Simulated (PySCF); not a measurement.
C5H3AsMoO5 (Mo(AsH3)(CO)5)

Input

```
{"job": {"kind": "uv", "xc": "CAM-B3LYP", "basis": "def2-SVPD", "ip": true, "nstates": 10}, "charge": 0, "multiplicity": 1}
Mo     0.004419    -0.006041    -0.489921
As    -0.013905    -0.011210     2.103051
H      1.251798     0.276748     2.881240
H     -0.412017    -1.258362     2.862448
H     -0.909166     0.950099     2.854939
C      0.012394    -0.001090    -2.484452
O      0.016447     0.000648    -3.631629
C      2.047767    -0.010403    -0.490514
O      3.191865    -0.011323    -0.503948
C     -2.038931     0.005160    -0.504501
O     -3.183102     0.013149    -0.529791
C      0.011654     2.037337    -0.488725
O      0.016044     3.181734    -0.504364
C     -0.008594    -2.049257    -0.504562
O     -0.019461    -3.193289    -0.525273
```

Command:

```sh
OMP_NUM_THREADS=1 python probes_run.py task.json out
```

Geometry: PBE0-D3(BJ)/def2-SVP; core potentials replace the inner electrons of Mo.

All numbers below come from PySCF, CAM-B3LYP/def2-SVPD, SCF density, gas phase, scalar-relativistic core potentials on the heavy atoms.

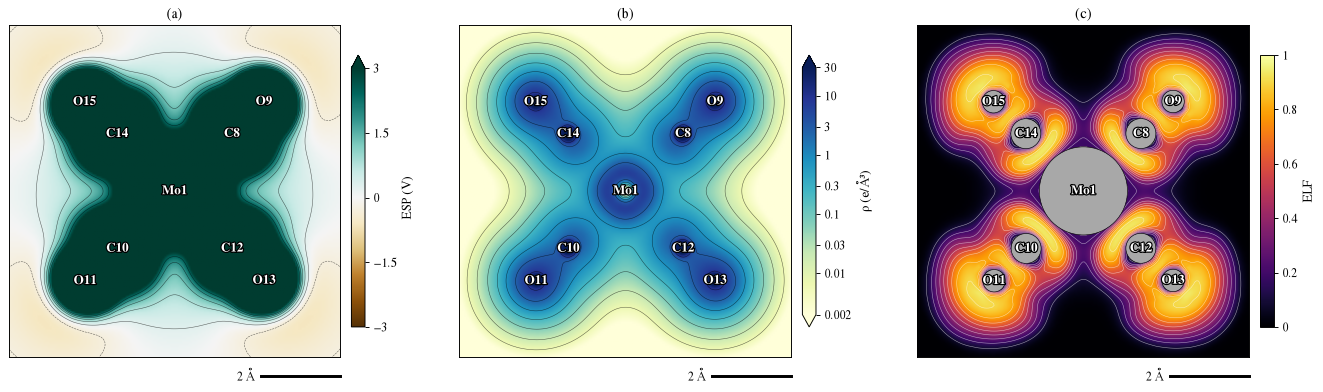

Figure 1. (a) molecular electrostatic potential; (b) electron density; (c) ELF on the plane of atoms C10, Mo1 and C12. Grey discs cover the atomic cores in the ELF map.

Question: Interpret the plot.

Answer: The section cuts through Mo, C and O sites.
C–O (1.14 Å): ρ at the midpoint is about 3.9 e/Å³; the ELF peaks at about 0.90 between the atoms; a multiple bond.
C–Mo (2.04 Å): ρ is about 0.73 e/Å³ halfway; the ELF peaks at about 0.95 in the valence shell of C, 0.6 Å from its nucleus, and is about 0.15 at the midpoint.
The ELF also peaks beside O13, O11, O9 and O15, away from the bonds: lone-pair regions.
In this plane, outside the dense part of the molecule, the potential is most negative (−0.6 V) near O11.

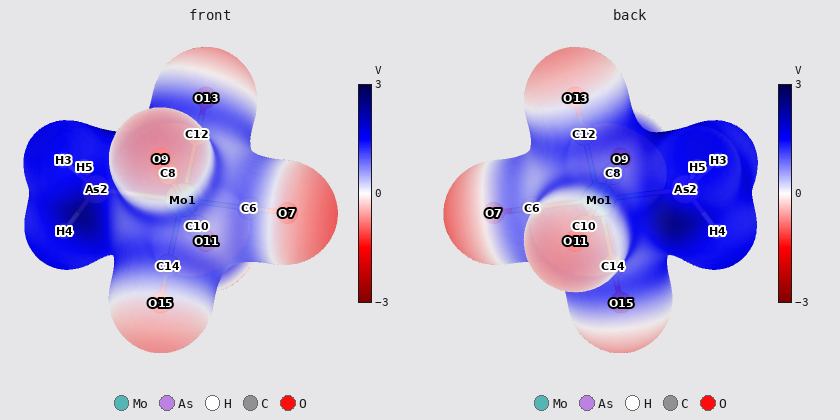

Figure 2. The electrostatic potential painted on the density surface at 0.004 e/bohr³, seen from the front and from behind; the colour scale runs from red (negative) to blue (positive).

Question: Which sites attract a positive test charge, and which a negative one?

Answer: A positive charge is drawn to the negative regions and a negative charge to the positive ones. The most negative region (about −0.9 V) lies over O7, the most positive (about +2.4 V) over As2.

The TDDFT CAM-B3LYP/def2-SVPD run behind this (15 atoms in its input) needed 34 min on one thread of Intel Xeon at 2.5 GHz, with a peak memory of 2 GiB. The host was shared with other jobs.
